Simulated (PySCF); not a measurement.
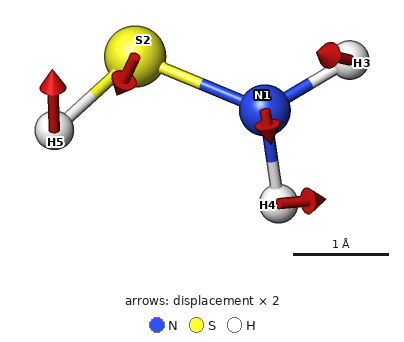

This is a relaxation of NH$_{3}$S. The starting structure is drawn; red arrows show the displacements, 2 times their true length. The two geometries are superimposed by the best rigid fit.

The picture is a ball-and-stick view, seen face on.

The start comes from MMFF94s. Its atoms were then displaced at random by about 0.03 Å.

These are results of PySCF 2.14.0, density-fitted response routines, PBE0-D3(BJ)/def2-SVP geometry optimisation, gas phase, not measurements. 

Q: What happened in the run?

A: After 8 geometry steps the energy has fallen by 86.8 kJ/mol. The atom that moves furthest after the best rigid fit is H5 (0.39 Å). Largest moves by element: H 0.39 Å, S 0.30 Å, N 0.20 Å. Among the contacts that change: N1–S2 1.565 → 1.714 Å, N1–H4 1.091 → 1.017 Å, N1–H3 1.081 → 1.017 Å, S2–H5 1.338 → 1.356 Å. Among the angles between lasting bonds that change: H3–N1–H4 102.5° → 109.4°, S2–N1–H3 116.8° → 110.8°, S2–N1–H4 107.7° → 110.8°. Among other motions, groups turn about N1–S2 by about 50°.

Time and hardware: the PBE0-D3(BJ)/def2-SVP geometry optimisation behind this (5 atoms in its input) took 3.1 s of wall time on one thread of Intel Xeon 6975P-C, with a peak memory of 0.26 GiB. The host was shared with other jobs, which can slow a run.
